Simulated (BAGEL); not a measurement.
# RI-MP2/6-31G(d) (density fitting with cc-pvqz-jkfit, spherical functions) run of C5H8 (cis-1,3-Pentadiene)

Aim: the energy change on altering one bond length of C5H8 (cis-1,3-Pentadiene) at RI-MP2/6-31G* (density fitting with cc-pvqz-jkfit, spherical functions), from 2 runs. 

Program for the calculation: BAGEL 1.2.2.

**1. The molecule**

C5H8 has 13 atoms, charge 0, and is taken as a singlet. SMILES: `C=C/C=C\C`. The shape is that of a PBE0-D4/def2-TZVP optimisation. This is one conformer, not always the lowest.

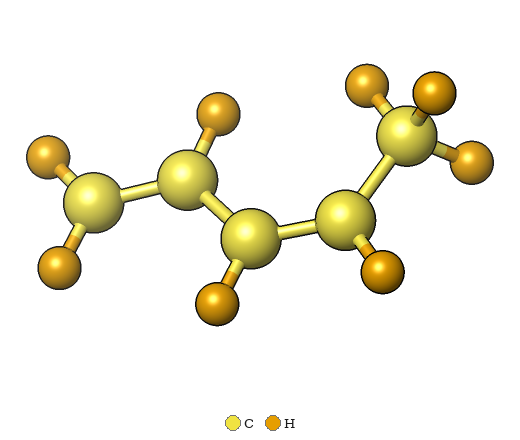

Viewed from a chosen angle; carbon yellow, hydrogen amber.

**2. A single-point energy at RI-MP2/6-31G(d) (density fitting with cc-pvqz-jkfit, spherical functions)**

File input.json:

```json
{ "bagel" : [

{
  "title" : "molecule",
  "basis" : "6-31gs.json",
  "df_basis" : "cc-pvqz-jkfit",
  "angstrom" : true,
  "geometry" : [
    { "atom" : "C", "xyz" : [   -0.087750,    1.089120,   -2.224780 ] },
    { "atom" : "C", "xyz" : [    0.190570,    0.487280,   -1.068060 ] },
    { "atom" : "C", "xyz" : [   -0.810270,    0.159170,   -0.074530 ] },
    { "atom" : "C", "xyz" : [   -0.600940,   -0.441370,    1.101940 ] },
    { "atom" : "C", "xyz" : [    0.696870,   -0.909170,    1.661230 ] },
    { "atom" : "H", "xyz" : [   -1.104050,    1.369260,   -2.483640 ] },
    { "atom" : "H", "xyz" : [    0.686340,    1.320200,   -2.946140 ] },
    { "atom" : "H", "xyz" : [    1.222590,    0.225890,   -0.852940 ] },
    { "atom" : "H", "xyz" : [   -1.830410,    0.437560,   -0.328870 ] },
    { "atom" : "H", "xyz" : [   -1.469340,   -0.614670,    1.733010 ] },
    { "atom" : "H", "xyz" : [    0.663630,   -1.984780,    1.863180 ] },
    { "atom" : "H", "xyz" : [    0.901360,   -0.420670,    2.619550 ] },
    { "atom" : "H", "xyz" : [    1.541390,   -0.717820,    1.000060 ] }
  ]
},
{ "title" : "hf" },
{ "title" : "mp2", "ncore" : 5 }

]}
```

The basis set 6-31G* is read from a file made from the Basis Set Exchange's data (not shown).

Command:

```bash
$ BAGEL_NUM_THREADS=1 BAGEL input.json > input.out
```

The log of the run:

```text
* using 1 threads per process

  ===============================================================
  ===============================================================

  *** Geometry ***

  { "atom" : "C", "xyz" : [     -0.165823,      2.058139,     -4.204225 ] },
  { "atom" : "C", "xyz" : [      0.360125,      0.920826,     -2.018341 ] },
  { "atom" : "C", "xyz" : [     -1.531188,      0.300788,     -0.140841 ] },
  { "atom" : "C", "xyz" : [     -1.135612,     -0.834068,      2.082365 ] },
  { "atom" : "C", "xyz" : [      1.316893,     -1.718082,      3.139270 ] },
  { "atom" : "H", "xyz" : [     -2.086352,      2.587526,     -4.693399 ] },
  { "atom" : "H", "xyz" : [      1.296995,      2.494816,     -5.567398 ] },
  { "atom" : "H", "xyz" : [      2.310360,      0.426870,     -1.611823 ] },
  { "atom" : "H", "xyz" : [     -3.458974,      0.826869,     -0.621474 ] },
  { "atom" : "H", "xyz" : [     -2.776650,     -1.161558,      3.274914 ] },
  { "atom" : "H", "xyz" : [      1.254079,     -3.750691,      3.520900 ] },
  { "atom" : "H", "xyz" : [      1.703324,     -0.794951,      4.950232 ] },
  { "atom" : "H", "xyz" : [      2.912805,     -1.356483,      1.889840 ] },

  Number of auxiliary basis functions:      938

  Since a DF basis is specified, we compute 2- and 3-index integrals:
    o Being stored without compression. Storage requirement is 0.055 GB

  Number of basis functions:       86
  Number of electrons      :       38

    * METHOD: MOLECULE                             1.08

  *** RHF ***

  === Nuclear Repulsion ===
   156.3129980822

      * DIIS with orbital gradients will be used.

  === RHF iteration (6-31gs.json) ===
      0       -193.82349400          0.01443987           0.17
      1       -193.94151110          0.00449681           0.16
      2       -193.95307064          0.00148035           0.16
      3       -193.95438929          0.00027111           0.17
      4       -193.95443319          0.00008380           0.17
      5       -193.95443971          0.00001917           0.17
      6       -193.95444019          0.00000747           0.16
      7       -193.95444027          0.00000383           0.16
      8       -193.95444029          0.00000096           0.17
      9       -193.95444029          0.00000049           0.16
     10       -193.95444029          0.00000012           0.17
     11       -193.95444029          0.00000006           0.17
     12       -193.95444029          0.00000002           0.18
     13       -193.95444029          0.00000001           0.17
    * SCF iteration converged.

    * Permanent dipole moment:
           (   -0.057718,     0.079037,    -0.145358) a.u.

    * METHOD: HF                                   2.71

  *** RHF ***

  === Nuclear Repulsion ===
   156.3129980822

      * DIIS with orbital gradients will be used.

  === RHF iteration (6-31gs.json) ===
      0       -193.95444029          0.00000000           0.17
    * SCF iteration converged.

    * Permanent dipole moment:
           (   -0.057718,     0.079037,    -0.145358) a.u.

  === DF-MP2 calculation ===

    * freezing 5 orbitals
    * 3-index integral transformation done
    * assembly done

      MP2 correlation energy:   -0.6292987068      0.13

      MP2 total energy:       -194.5837389983

    * METHOD: MP2                                  0.50

  ===============================================================
```

Run time: 4.8 s. Hardware: 1 thread of Arm Neoverse V2, shared host; peak memory 0.19 GiB.

**3. The distorted shape**

File mp2.json:

```json
{ "bagel" : [

{
  "title" : "molecule",
  "basis" : "6-31gs.json",
  "df_basis" : "cc-pvqz-jkfit",
  "angstrom" : true,
  "geometry" : [
    { "atom" : "C", "xyz" : [   -0.282422,    1.159290,   -2.308674 ] },
    { "atom" : "C", "xyz" : [   -0.004102,    0.557450,   -1.151954 ] },
    { "atom" : "C", "xyz" : [   -1.004942,    0.229340,   -0.158424 ] },
    { "atom" : "C", "xyz" : [   -0.795612,   -0.371200,    1.018046 ] },
    { "atom" : "C", "xyz" : [    0.696870,   -0.909170,    1.661230 ] },
    { "atom" : "H", "xyz" : [   -1.298722,    1.439430,   -2.567534 ] },
    { "atom" : "H", "xyz" : [    0.491668,    1.390370,   -3.030034 ] },
    { "atom" : "H", "xyz" : [    1.027918,    0.296060,   -0.936834 ] },
    { "atom" : "H", "xyz" : [   -2.025082,    0.507730,   -0.412764 ] },
    { "atom" : "H", "xyz" : [   -1.664012,   -0.544500,    1.649116 ] },
    { "atom" : "H", "xyz" : [    0.663630,   -1.984780,    1.863180 ] },
    { "atom" : "H", "xyz" : [    0.901360,   -0.420670,    2.619550 ] },
    { "atom" : "H", "xyz" : [    1.541390,   -0.717820,    1.000060 ] }
  ]
},
{
  "title" : "hf"
},
{
  "title" : "mp2",
  "ncore" : 5
}

]}
```

The basis set 6-31G* is read from a file made from the Basis Set Exchange's data (not shown).

Command:

```bash
$ BAGEL_NUM_THREADS=1 BAGEL mp2.json > mp2.out
```

The log of the run:

```text
* using 1 threads per process

  ===============================================================
  ===============================================================

  *** Geometry ***

  { "atom" : "C", "xyz" : [     -0.533700,      2.190741,     -4.362762 ] },
  { "atom" : "C", "xyz" : [     -0.007752,      1.053428,     -2.176878 ] },
  { "atom" : "C", "xyz" : [     -1.899065,      0.433390,     -0.299378 ] },
  { "atom" : "C", "xyz" : [     -1.503489,     -0.701466,      1.923828 ] },
  { "atom" : "C", "xyz" : [      1.316893,     -1.718082,      3.139270 ] },
  { "atom" : "H", "xyz" : [     -2.454229,      2.720128,     -4.851936 ] },
  { "atom" : "H", "xyz" : [      0.929118,      2.627419,     -5.725934 ] },
  { "atom" : "H", "xyz" : [      1.942483,      0.559472,     -1.770360 ] },
  { "atom" : "H", "xyz" : [     -3.826850,      0.959471,     -0.780011 ] },
  { "atom" : "H", "xyz" : [     -3.144527,     -1.028956,      3.116378 ] },
  { "atom" : "H", "xyz" : [      1.254079,     -3.750691,      3.520900 ] },
  { "atom" : "H", "xyz" : [      1.703324,     -0.794951,      4.950232 ] },
  { "atom" : "H", "xyz" : [      2.912805,     -1.356483,      1.889840 ] },

  Number of auxiliary basis functions:      938

  Since a DF basis is specified, we compute 2- and 3-index integrals:
    o Being stored without compression. Storage requirement is 0.055 GB

  Number of basis functions:       86
  Number of electrons      :       38

    * METHOD: MOLECULE                             0.99

  *** RHF ***

  === Nuclear Repulsion ===
   152.5747172927

      * DIIS with orbital gradients will be used.

  === RHF iteration (6-31gs.json) ===
      0       -193.81019453          0.01402887           0.14
      1       -193.92301889          0.00436898           0.14
      2       -193.93384881          0.00155097           0.14
      3       -193.93524608          0.00036481           0.14
      4       -193.93531804          0.00007268           0.14
      5       -193.93532462          0.00002163           0.15
      6       -193.93532519          0.00000949           0.14
      7       -193.93532531          0.00000381           0.14
      8       -193.93532533          0.00000099           0.14
      9       -193.93532533          0.00000034           0.14
     10       -193.93532533          0.00000015           0.14
     11       -193.93532533          0.00000003           0.14
     12       -193.93532533          0.00000002           0.14
     13       -193.93532533          0.00000001           0.14
    * SCF iteration converged.

    * Permanent dipole moment:
           (   -0.068458,     0.066042,    -0.115088) a.u.

    * METHOD: HF                                   2.24

  *** RHF ***

  === Nuclear Repulsion ===
   152.5747172927

      * DIIS with orbital gradients will be used.

  === RHF iteration (6-31gs.json) ===
      0       -193.93532533          0.00000000           0.15
    * SCF iteration converged.

    * Permanent dipole moment:
           (   -0.068458,     0.066042,    -0.115088) a.u.

  === DF-MP2 calculation ===

    * freezing 5 orbitals
    * 3-index integral transformation done
    * assembly done

      MP2 correlation energy:   -0.6298635798      0.11

      MP2 total energy:       -194.5651889129

    * METHOD: MP2                                  0.43

  ===============================================================
```

Run time: 4.2 s. Hardware: 1 thread of Arm Neoverse V2, shared host; peak memory 0.2 GiB.

**4. Outcome**

At RI-MP2/6-31G* (density fitting with cc-pvqz-jkfit, spherical functions), 5 core orbitals frozen:

| quantity | value |
| --- | --- |
| first shape: total energy | -194.58374 Eh |
| first shape: correlation energy (5 core orbitals frozen) | -629.3 mEh |
| distorted shape: total energy | -194.56519 Eh |
| distorted shape: correlation energy (5 core orbitals frozen) | -629.9 mEh |
| energy change with the C4–C5 bond stretched from 1.489 to 1.712 Å | 0.505 eV |

What this shows: With the C4–C5 bond stretched from 1.489 to 1.712 Å the energy rises by 0.50 eV (48.7 kJ/mol). The first shape isn't relaxed at this level, so the change isn't measured from a minimum.
